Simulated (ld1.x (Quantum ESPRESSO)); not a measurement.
Al: pseudopotential generation

Aluminium (Al, Z = 13), core [Ne], reference valence 3s2 3p1, valence charge 3. Computed at this level: PAW potential, PBE, scalar-relativistic, made with ld1.x (Quantum ESPRESSO) 7.5.

Input:
```
 &input
   title='Al', zed=13., rel=1, dft='PBE', iswitch=3,
   config='[Ne] 3s2 3p1',
   nld=2, rlderiv=3.55, eminld=-3.0, emaxld=5.0, deld=0.02
 /
 &inputp
   pseudotype=3, lpaw=.true., tm=.true., lloc=-1, rcloc=2.20,
   nlcc=.true., new_core_ps=.true., rcore=1.80,
   which_augfun='PSQ', rmatch_augfun_nc=.true.,
   file_pseudopw='Al.UPF', file_wfcaegen='ae.wfc', file_wfcncgen='nc.wfc', file_beta='beta', file_chi='chi', file_wfcusgen='us.wfc'
 /
4
3S  1  0   2.00   0.00  2.15  2.60  0.0
3S  1  0   0.00   3.08  2.15  2.60  0.0
3P  2  1   1.00   0.00  2.90  3.25  0.0
3P  2  1   0.00   4.70  2.90  3.25  0.0
 &test
   configts(1)='3s2 3p1'
 /
```

Input of the test run:
```
 &input
   title='Al', zed=13., rel=1, dft='PBE', iswitch=2,
   config='[Ne] 3s2 3p1'
 /
 &test
   file_pseudo='Al.UPF', nconf=8,
   configts(1)='3s2 3p1',
   configts(2)='3s2 3p0',
   configts(3)='3s1 3p0',
   configts(4)='3s2 3p0.5',
   configts(5)='3s1 3p1',
   configts(6)='3s1 3p2',
   configts(7)='3s0 3p3',
   configts(8)='3s2 3p1.3'
 /
```

Run as:
```bash
ld1.x < Al.in > Al.out
```

The program's output:
```
     Program LD1 v.7.5
     --------------------------- All-electron run ----------------------------

     Al
     scalar relativistic calculation

     atomic number is 13.00
     dft =PBE   lsd =0 sic =0 latt =0  beta=0.20 tr2=1.0E-14
     Exchange-correlation= PBE
                           (   1   4   3   4   0   0   0)
     mesh =1135 r(mesh) = 100.48924 a.u. xmin = -7.00 dx = 0.01250
     1 Ry =  13.60569312 eV, c = 137.03599908

     n l     nl                  e(Ry)          e(Ha)          e(eV)
     1 0     1S 1( 2.00)      -111.0670       -55.5335     -1511.1441
     2 0     2S 1( 2.00)        -7.9500        -3.9750      -108.1651
     2 1     2P 1( 6.00)        -5.1187        -2.5593       -69.6432
     3 0     3S 1( 2.00)        -0.5698        -0.2849        -7.7529
     3 1     3P 1( 1.00)        -0.1993        -0.0997        -2.7121

     final scf error:  7.9E-15 reached in  23 iterations

     Etot =    -485.370441 Ry,    -242.685221 Ha,   -6603.801277 eV

     Ekin =     486.252059 Ry,     243.126029 Ha,    6615.796290 eV
     Encl =   -1160.737048 Ry,    -580.368524 Ha,  -15792.632076 eV
     Eh   =     225.977757 Ry,     112.988878 Ha,    3074.584008 eV
     Exc  =     -36.863208 Ry,     -18.431604 Ha,    -501.549499 eV

     normalization and overlap integrals

     s(1S/1S) =  1.000000  <r> =   0.1202  <r2> =    0.0195  r(max) =   0.0779
     s(2S/2S) =  1.000000  <r> =   0.6261  <r2> =    0.4701  r(max) =   0.4954
     s(2P/2P) =  1.000000  <r> =   0.6034  <r2> =    0.4632  r(max) =   0.4264
     s(3S/3S) =  1.000000  <r> =   2.5429  <r2> =    7.5539  r(max) =   2.0856
     s(3P/3P) =  1.000000  <r> =   3.4481  <r2> =   14.3562  r(max) =   2.6447

     ------------------------ End of All-electron run ------------------------

     --------------------- Generating PAW atomic setup --------------------

      Generating local potential from pseudized AE potential:
      Matching radius rcloc =   2.2000

      Local pseudo, rcloc= 2.193 Estimated cut-off energy=     4.95 Ry

      Computing core charge for nlcc:

       r > 1.82 : true rho core
      Core charge pseudized with two Bessel functions
      Integrated core pseudo-charge :   1.08
      Wfc-us  3S rcutus= 2.612  Estimated cut-off energy=     6.93 Ry
      Wfc-us  3S rcutus= 2.612  Estimated cut-off energy=    17.10 Ry
      Wfc-us  3P rcutus= 3.271  Estimated cut-off energy=     7.21 Ry
      Wfc-us  3P rcutus= 3.271  Estimated cut-off energy=    11.36 Ry

     Required augmentation: PSQ   radius:    3.250000

     Q pseudized with Bessel functions
     Expected ecutrho=      42.6157 due to l1=  0   l2=  1

     Estimated PAW energy =  -39.227658 Ryd

     The PAW screened D coefficients
     0.84565     0.42849     0.00000     0.00000
     0.42849     0.58445     0.00000     0.00000
     0.00000     0.00000     0.10816     0.05933
     0.00000     0.00000     0.05933     0.34963

     The PAW descreened D coefficients (US)
     0.29846     0.24333     0.00000     0.00000
     0.24333     0.69821     0.00000     0.00000
     0.00000     0.00000     0.10857     0.17613
     0.00000     0.00000     0.17613     0.56733

     ------------------- End of pseudopotential generation -------------------

     --------------------------- All-electron run ----------------------------

     Al
     scalar relativistic calculation

     atomic number is 13.00
     dft = SLA  PW   PBX  PBC   lsd =0 sic =0 latt =0  beta=0.20 tr2=1.0E-14
     Exchange-correlation=  SLA  PW   PBX  PBC
                           (   1   4   3   4   0   0   0)
     mesh =1135 r(mesh) = 100.48924 a.u. xmin = -7.00 dx = 0.01250
     1 Ry =  13.60569312 eV, c = 137.03599908

     n l     nl                  e(Ry)          e(Ha)          e(eV)
     1 0     1S 1( 2.00)      -111.0670       -55.5335     -1511.1441
     2 0     2S 1( 2.00)        -7.9500        -3.9750      -108.1651
     2 1     2P 1( 6.00)        -5.1187        -2.5593       -69.6432
     3 0     3S 1( 2.00)        -0.5698        -0.2849        -7.7529
     3 1     3P 1( 1.00)        -0.1993        -0.0997        -2.7121

     final scf error:  7.9E-15 reached in  23 iterations

     Etot =    -485.370441 Ry,    -242.685221 Ha,   -6603.801277 eV

     Ekin =     486.252059 Ry,     243.126029 Ha,    6615.796290 eV
     Encl =   -1160.737048 Ry,    -580.368524 Ha,  -15792.632076 eV
     Eh   =     225.977757 Ry,     112.988878 Ha,    3074.584008 eV
     Exc  =     -36.863208 Ry,     -18.431604 Ha,    -501.549499 eV

     normalization and overlap integrals

     s(1S/1S) =  1.000000  <r> =   0.1202  <r2> =    0.0195  r(max) =   0.0779
     s(2S/2S) =  1.000000  <r> =   0.6261  <r2> =    0.4701  r(max) =   0.4954
     s(2P/2P) =  1.000000  <r> =   0.6034  <r2> =    0.4632  r(max) =   0.4264
     s(3S/3S) =  1.000000  <r> =   2.5429  <r2> =    7.5539  r(max) =   2.0856
     s(3P/3P) =  1.000000  <r> =   3.4481  <r2> =   14.3562  r(max) =   2.6447

     ------------------------ End of All-electron run ------------------------

     Computing logarithmic derivative in   3.54777
     Computing logarithmic derivative in   3.54777
     Computing the partial wave expansion
     R is outside the sphere for l=    0 j= 0.00
     R is outside the sphere for l=    0 j= 0.00
     R is outside the sphere for l=    1 j= 0.00
     R is outside the sphere for l=    1 j= 0.00

     ---------------------- Testing the pseudopotential ----------------------

     Al
     scalar relativistic calculation

     atomic number is 13.00   valence charge is  3.00
     dft = SLA  PW   PBX  PBC   lsd =0 sic =0 latt =0  beta=0.20 tr2=1.0E-14
     mesh =1135 r(mesh) = 100.48924 xmin = -7.00 dx = 0.01250

     n l     nl             e AE (Ry)        e PS (Ry)    De AE-PS (Ry)
     1 0     3S   1( 2.00)       -0.56982       -0.56983        0.00000
     2 1     3P   1( 1.00)       -0.19934       -0.19934        0.00000

     eps = 1.4E-16  iter =  3

     Etot =    -485.370441 Ry,    -242.685221 Ha,   -6603.801277 eV
     Etotps =   -39.227659 Ry,     -19.613830 Ha,    -533.719495 eV

     Ekin =       5.630396 Ry,       2.815198 Ha,      76.605435 eV
     Encl =     -10.884250 Ry,      -5.442125 Ha,    -148.087761 eV
     Ehrt =       2.889402 Ry,       1.444701 Ha,      39.312324 eV
     Ecxc =     -36.863208 Ry,     -18.431604 Ha,    -501.549493 eV
     (Ecc =      -0.852864 Ry,      -0.426432 Ha,     -11.603805 eV)

     ---------------------- End of pseudopotential test ----------------------
```

Output of the test run (extracts):
```
     ---------------------- Testing the pseudopotential ----------------------

     Al
     scalar relativistic calculation

     atomic number is 13.00   valence charge is  3.00
     dft =SLA  PW   PBX  PBC   lsd =0 sic =0 latt =0  beta=0.20 tr2=1.0E-14
     mesh =1135 r(mesh) = 100.48924 xmin = -7.00 dx = 0.01250

     n l     nl             e AE (Ry)        e PS (Ry)    De AE-PS (Ry)
     1 0     3S   1( 2.00)       -0.56982       -0.56983        0.00000
     2 1     3P   1( 1.00)       -0.19934       -0.19934        0.00000

     eps = 1.4E-16  iter =  3

     Etot =    -485.370441 Ry,    -242.685221 Ha,   -6603.801276 eV
     Etotps =   -39.227659 Ry,     -19.613830 Ha,    -533.719495 eV

     Ekin =       5.630396 Ry,       2.815198 Ha,      76.605435 eV
     Encl =     -10.884250 Ry,      -5.442125 Ha,    -148.087761 eV
     Ehrt =       2.889402 Ry,       1.444701 Ha,      39.312324 eV
     Ecxc =     -36.863208 Ry,     -18.431604 Ha,    -501.549493 eV
     (Ecc =      -0.852864 Ry,      -0.426432 Ha,     -11.603805 eV)

     ---------------------- End of pseudopotential test ----------------------
```

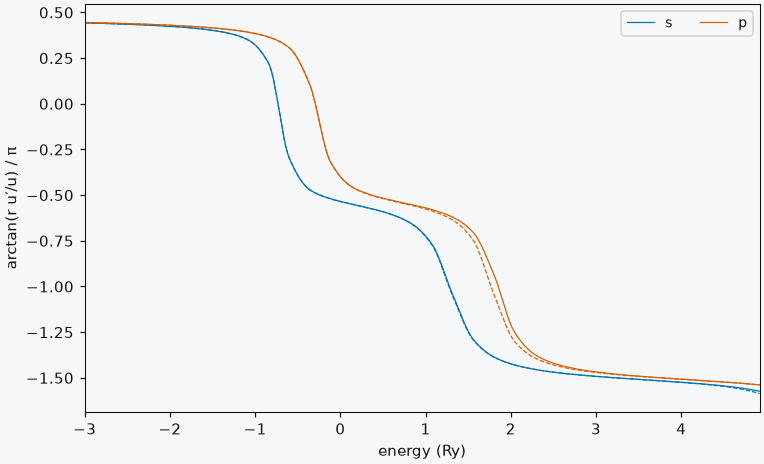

*Unwrapped phase arctan(r u′/u) in units of π against energy, all-electron (solid) and pseudo (dashed); the pseudo phase is matched to the all-electron one at the reference energy. Here u = r R(r).*

- Range over which the phases agree within 0.05 rad: s: up to about 5.0 Ry; p: up to about 1.3 Ry.
- First channel to depart above its reference energy: the p channel: its phase error passes 0.05 rad 1.5 Ry above its reference energy, against 5.5 Ry for s.

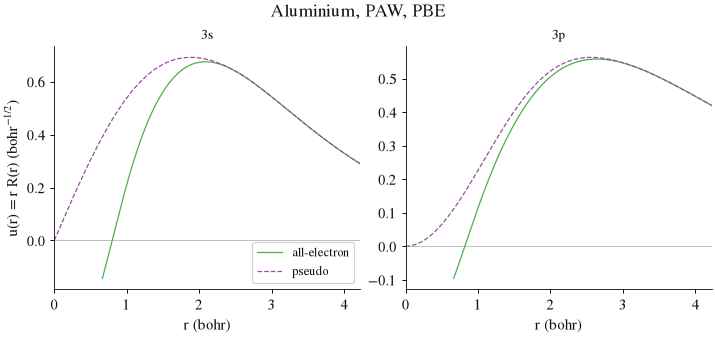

*Pseudo-waves (dashed) against the all-electron radial functions (solid). The innermost oscillations of some all-electron curves aren't drawn. Reference configuration 3s2 3p1.*

- Matching radii: 3s at 2.60 bohr; 3p at 3.25 bohr. The curves merge smoothly, so the plot gives these only roughly.
- Nodes of the pseudo-waves: 3s has no node; 3p has no node.

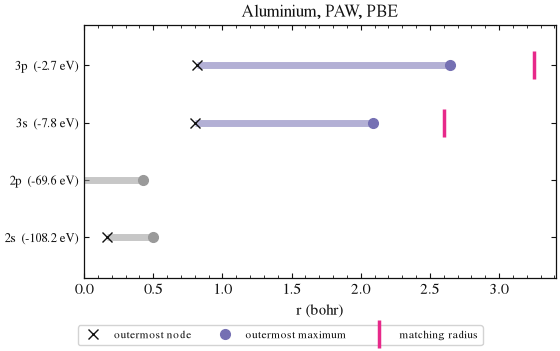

*Outer shells of the all-electron reference atom: each bar runs from the outermost node (or the nucleus) to the outermost maximum of u(r); the tick is the radius chosen for the pseudo-wave. Shells without a tick have no pseudo-wave of their own. Levels, nodes and maxima are from ld1.x, scalar-relativistic.*

- Radii against the shells: 3s: 2.60 bohr, outside the maximum; 3p: 3.25 bohr, outside the maximum.

Results in brief:

- outcome: generated
- cutoffs needed: 6 Ry or less and 6 Ry or less (the cutoffs, on a coarse ladder, from which the occupation-weighted sum of valence levels, in a spherical-Bessel basis at the reference potential, stays within 10 and 1 mRy of its value at 400 Ry); ghost states and empty shells don't enter this sum
- ghost test: no ghost state below the valence levels in the s, p, d, f channels (spherical-Bessel basis up to 400 Ry, 20 bohr box)
- configuration tests: test run stopped at test 1 of 7 (negative rho)
- lowest eigenvalue of the overlap operator S in a Bessel basis (separate test): 0.69 (s channel)
- density cutoff estimated by the generator: 43 Ry
- range over which the phases arctan(r u′/u) at the test radius agree within 0.05 rad (a looser test near the poles than one of phase shifts): s: up to about 5.0 Ry; p: up to about 1.3 Ry
- hardware: 1 CPU thread, shared host
- wall time: 0.84 s
